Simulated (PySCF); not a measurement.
# PdN₂⁻: doublet, from a end-on start

The runs use PySCF 2.14.0; PBE, basis Pd def2-SVPD with ECP28, N def2-SVPD, scalar-relativistic core potentials, no spin–orbit coupling, density fitting.

**1. Where the work starts**

3 atoms, charge -1, spin multiplicity 2.

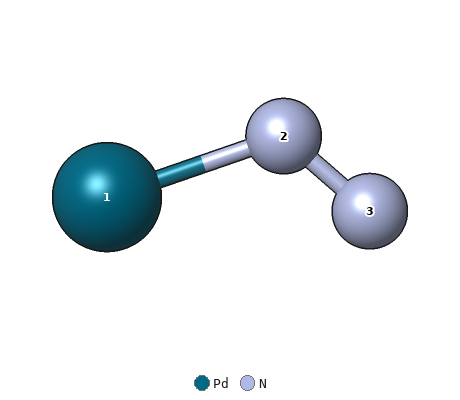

As it starts; palladium blue, nitrogen light blue; atoms are numbered from 1 in the order of the file.

```xyz
3
charge -1 multiplicity 2
Pd    0.0000    0.0000    0.0000
N     0.0000    0.0000    1.9673
N     1.0440    0.0000    2.5673
```

**2. First SCF at the start**

One driver script runs all steps and calls PySCF; scf.py shows how it sets up the SCF of each step. The optimiser is the driver's own. After this first run the driver tries any further starts and a stability analysis.

The input, scf.py:

```python
from pyscf import gto, scf, dft
mol = gto.M(atom='''
Pd     0.000000     0.000000     0.000000
N      0.000000     0.000000     1.967300
N      1.044000     0.000000     2.567300''',
    basis={'Pd': 'def2-SVPD', 'N': 'def2-SVPD'},
    ecp={'Pd': 'def2-SVPD'},
    charge=-1, spin=1)
mf = dft.UKS(mol, xc='PBE')
mf.grids.atom_grid = (50, 194)
aux = {'Pd': 'def2-universal-JKFIT', 'N': 'def2-universal-JKFIT'}
mf = mf.density_fit(auxbasis=aux)
mf.conv_tol = 1e-08
mf.diis_space = 10
mf.max_cycle = 60
mf.init_guess = 'minao'
mf.verbose = 4
mf.kernel()
```

Command:

```
> OMP_NUM_THREADS=2 python axn.py task.json out
```

Q: Estimate the wall time on 2 threads of Intel Xeon 6975P-C (Granite Rapids), shared host.

About 10 s, with a peak of 0.32 GiB.
